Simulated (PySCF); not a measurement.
# C₇H₁₃PSi: NMR shielding calculation

System: C₇H₁₃PSi.
Method: GIAO PBE0/pcSseg-1 NMR shielding, non-relativistic, IEF-PCM cyclohexane (PySCF 2.14.0).

The geometry comes from this level: PBE0-D3(BJ)/def2-SVP. It belongs to a series of runs on one base structure; here: solvent cyclohexane. Figures and captions count atoms from 1; the log counts them from 0 in places.

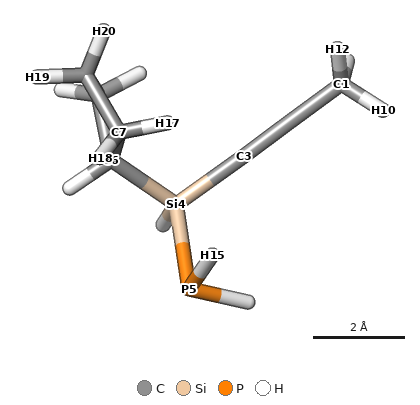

The input geometry (stick view, seen at a tilt; atoms are numbered from 1 in the order of the input). Bond lengths as drawn: C–C 1.22 to 1.55 Å, C–H 1.10 Å, C–Si 1.83 to 1.88 Å, H–P 1.43 Å, H–Si 1.50 Å and P–Si 2.27 Å.

## Input
```
{"job": {"kind": "nmr", "xc": "PBE0", "basis": "pcSseg-1", "solvent": "cyclohexane", "pop": true}, "charge": 0, "multiplicity": 1}
C      3.422236     1.246576    -1.039571
C      2.372229     0.313483    -0.675957
C      1.496744    -0.479188    -0.368463
Si     0.150520    -1.626592     0.102989
P      0.390961    -2.422080     2.214577
C     -1.486060    -0.703377     0.024263
C     -1.635122     0.590863     0.865729
C     -2.399852     1.226727    -0.309272
C     -1.824673     0.138103    -1.233661
H      4.339078     1.054080    -0.460392
H      3.673631     1.161954    -2.108460
H      3.112769     2.285574    -0.846470
H      0.167593    -2.800511    -0.823250
H      1.785641    -2.696364     2.067758
H      0.614629    -1.117763     2.755953
H     -2.304140    -1.407706     0.252020
H     -0.661959     1.082644     1.029488
H     -2.148606     0.508121     1.835512
H     -3.488767     1.118228    -0.187418
H     -2.180723     2.277424    -0.554432
H     -2.496075    -0.316505    -1.977519
H     -0.914145     0.481074    -1.750875
```

The first line tells a small driver script what to run in PySCF; the rest is the geometry in Å.

Launched with:
```bash
OMP_NUM_THREADS=1 python <driver script> task.json out
```

## Log
```
coarse grid: 18912 points
cycle   1  E = -904.5882373407  dE =  8.090e-01  |g| = 4.708e-01  |ddm| = 4.405e+00
cycle   2  E = -904.5664349750  dE =  2.180e-02  |g| = 5.584e-01  |ddm| = 1.113e+00
cycle   3  E = -904.6443226118  dE = -7.789e-02  |g| = 1.353e-01  |ddm| = 6.216e-01
cycle   4  E = -904.6481691166  dE = -3.847e-03  |g| = 5.812e-02  |ddm| = 1.421e-01
cycle   5  E = -904.6489760790  dE = -8.070e-04  |g| = 1.446e-02  |ddm| = 5.306e-02
cycle   6  E = -904.6490265392  dE = -5.046e-05  |g| = 3.214e-03  |ddm| = 1.716e-02
cycle   7  E = -904.6490291048  dE = -2.566e-06  |g| = 7.545e-04  |ddm| = 4.495e-03
final grid: 172144 points
cycle   8  E = -904.7055337671  dE = -3.849e-05  |g| = 8.513e-03  |ddm| = 4.420e-02
cycle   9  E = -904.7055234356  dE =  1.033e-05  |g| = 1.066e-02  |ddm| = 1.884e-02
cycle  10  E = -904.7055529300  dE = -2.949e-05  |g| = 9.312e-04  |ddm| = 1.045e-02
cycle  11  E = -904.7055531032  dE = -1.733e-07  |g| = 4.134e-04  |ddm| = 1.147e-03
cycle  12  E = -904.7055531397  dE = -3.653e-08  |g| = 1.589e-04  |ddm| = 4.038e-04
cycle  13  E = -904.7055531461  dE = -6.359e-09  |g| = 2.618e-05  |ddm| = 1.437e-04
cycle  14  E = -904.7055531463  dE = -1.671e-10  |g| = 7.674e-06  |ddm| = 3.791e-05
```

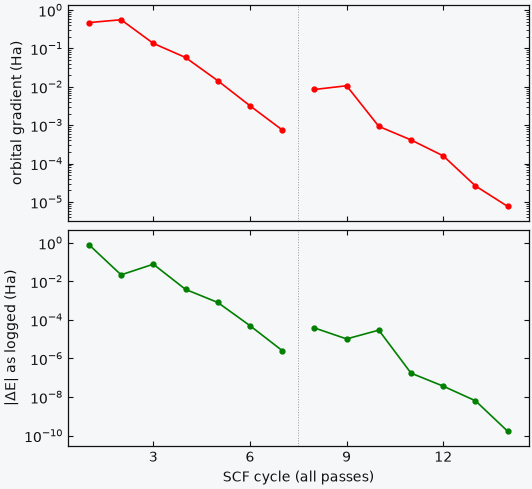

Convergence of the self-consistent field: orbital gradient and size of the energy change against the SCF cycle. The dotted line marks the change from a coarse to the final integration grid. The first 7 cycles use a coarse grid, the final grid takes over at cycle 8, and the field converges after 14 cycles in all.

```
converged SCF energy = -904.7055531463

GIAO shielding tensors (ppm)
atom      isotropic    diamagn.    paramagn.     s11        s22        s33       span
  0 C      178.766     251.071     -72.306    169.586    169.726    196.984     27.398
  1 C       66.742     274.770    -208.029    -29.772    -23.474    253.471    283.244
  2 C      101.337     259.710    -158.373     13.050     20.170    270.792    257.742
  3 Si     391.968     883.197    -491.229    356.351    389.650    429.902     73.551
  4 P      587.919     967.997    -380.078    548.775    580.042    634.941     86.166
  5 C      162.541     255.931     -93.390    147.154    164.677    175.791     28.637
  6 C      159.909     248.941     -89.032    143.086    159.858    176.782     33.695
  7 C      159.358     252.546     -93.188    143.572    162.870    171.633     28.060
  8 C      158.496     249.498     -91.002    141.239    158.331    175.916     34.677
  9 H       29.143      25.525       3.618     24.038     27.377     36.014     11.975
 10 H       29.158      26.390       2.767     24.200     27.157     36.116     11.915
 11 H       29.145      30.540      -1.395     23.942     27.812     35.682     11.740
 12 H       26.814      29.455      -2.641     23.776     24.595     32.070      8.294
 13 H       29.518      29.447       0.071     24.492     26.683     37.378     12.886
 14 H       29.561      31.306      -1.745     25.020     28.421     35.243     10.223
 15 H       29.399      32.668      -3.269     25.914     29.092     33.190      7.276
 16 H       29.203      33.397      -4.193     26.349     29.643     31.618      5.269
 17 H       29.549      31.464      -1.915     25.228     27.603     35.817     10.589
 18 H       29.013      30.425      -1.412     26.078     26.483     34.478      8.400
 19 H       29.406      30.549      -1.143     25.308     26.317     36.593     11.285
 20 H       29.426      30.676      -1.250     25.554     26.337     36.388     10.834
 21 H       29.026      32.661      -3.634     25.508     29.476     32.095      6.588
```

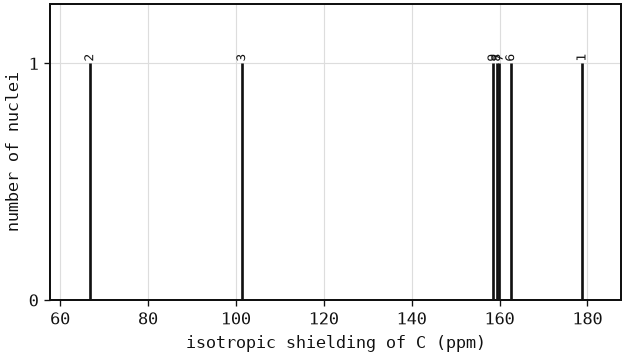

Isotropic shieldings of the carbon nuclei in this fixed geometry, labelled by atom number; shielding grows to the right, so chemical shift grows to the left. The least shielded is C2 (66.7 ppm), the most shielded C1 (178.8 ppm).

## Results in brief

| quantity | value |
| --- | --- |
| outcome | converged |
| total energy | −904.705553 hartree |
| HOMO | −7.07 eV |
| LUMO | 0.02 eV |
| dipole moment | 2.82 D |
| isotropic shielding, C | 66.7 to 178.8 ppm |
| isotropic shielding, Si | 392.0 ppm |
| isotropic shielding, P | 587.9 ppm |
| isotropic shielding, H | 26.8 to 29.6 ppm |
| hardware | 1 CPU thread, shared host |
| wall time | 2.4 min |
| peak memory | 1.3 GiB |

Hardware: one thread of Intel Xeon at 2.5 GHz. The machine was shared with other jobs.
